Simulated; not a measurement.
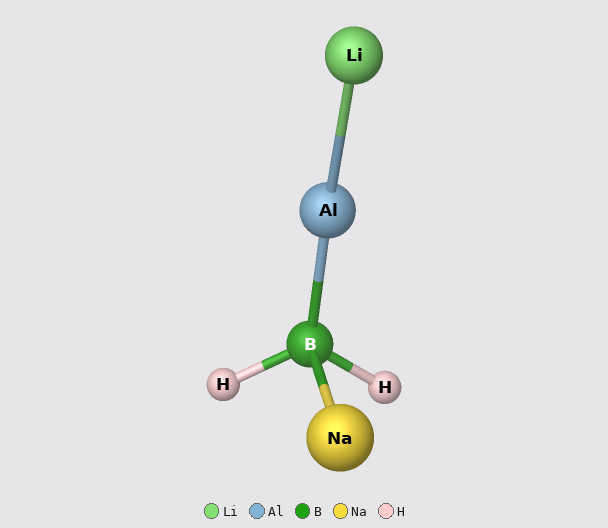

The geometry was computed by an optimisation with PBE0-D4/def2-TZVP. No frequency run is at hand to confirm it as a minimum. Method: RKS PBE0-D4/def2-TZVPP.

What does the calculation give?

The species is AlBH2LiNa.
- HOMO energy (Kohn–Sham orbital): −3.72 eV
- LUMO energy (Kohn–Sham orbital): −1.36 eV
- HOMO–LUMO gap: 2.36 eV

Run time: the PBE0-D4/def2-TZVPP run behind this (6 atoms in its input) took 2.3 s (wall time) on 2 threads of Arm Neoverse V1. The host was shared with other jobs. The program was a development build.
